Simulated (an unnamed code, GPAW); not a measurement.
## Al chain with one Cu atom in line: current against bias, fitted and tested on a withheld row

System: Al chain with one Cu atom in line, 14 Al and 1 Cu in the cell. Cell as run: a = 9.000, b = 9.000, c = 35.848 Å, angles 90.0, 90.0, 90.0°, 15 atoms.

Method: unnamed-code plane waves; relaxation of the junction with the lead ends held; GPAW LCAO, PAW setups; Landauer transmission from Green's functions with principal layers (ASE), zero bias (GPAW 26.7.0). Settings shared by all rows: DZP basis, PBE, grid spacing 0.2 Å, smearing width 0.1 eV, energies (-2, 2, 0.025) eV, broadening 0.0001 eV, 1×1×2 SCF mesh, 12 k-points along the leads, period 9.6 Å, temperature 300 K. The run had no spin polarisation, so a magnetic state, which chains and small molecules with open shells often have, wasn't tested. The currents use the zero-bias T(E) throughout, which holds only while the bias is small against the distance to the nearest feature.

Current through one cell, from the zero-bias transmission. not self-consistent under bias; the bias window is split evenly.

Results; the value marked ? is withheld:

| bias (V) | current (μA) |
| --- | --- |
| 0.1 | 7.87 |
| 0.2 | 15.74 |
| 0.5 | ? |
| 1 | 66.73 |
| 1.5 | 84.21 |
| 2 | 107.58 |

**Question.** What current should the row at bias = 0.5 V hold? Fit a suitable law to the other rows.

**Law.** With a transmission fixed at zero bias and a window split evenly, the current is odd in the bias: the first term is the conductance and the next ones follow the change of the transmission across the window. In symbols, I = c1 V + c3 V³ + c5 V⁵, with current in μA.

**Fit.** Least squares on 5 rows gives c1 = 80.2053, c3 = -15.9167 and c5 = 2.3279.

| bias (V) | computed | fit | computed − fit |
| --- | --- | --- | --- |
| 0.1 | 7.87 | 8.005 | -0.135 |
| 0.2 | 15.74 | 15.914 | -0.174 |
| 1 | 66.73 | 66.616 | 0.114 |
| 1.5 | 84.21 | 84.267 | -0.057 |
| 2 | 107.58 | 107.570 | 0.010 |

In this fit the linear term is a conductance of 1.04 G₀ (G₀ = 77.48 μS).

**Prediction.** At bias = 0.5 V the law predicts 38.186 μA. The computed value is 39.29 μA, 1.104 above the prediction (2.9 % of it). The row lies between fitted rows, so this is an interpolation. The miss is 9.7 times the rms residual of the fit, 0.114.

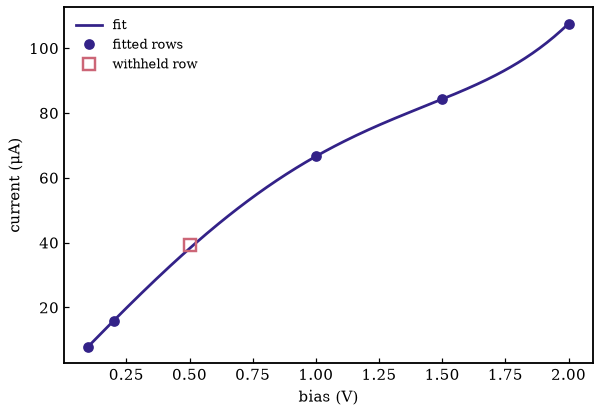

The rows, the fitted law and the withheld row.

Measured cost: 96 s on 1 thread of Arm Neoverse V1, shared host (GPAW, transmission, PBE, LCAO, Al14Cu, 15 atoms, k-mesh 1×1×2, basis dzp, transverse mesh 1×1).

[Hosts, paths, dates, database ids (printed as entryN), source tags and the programs' standing remarks are cut or masked in the printed files.]
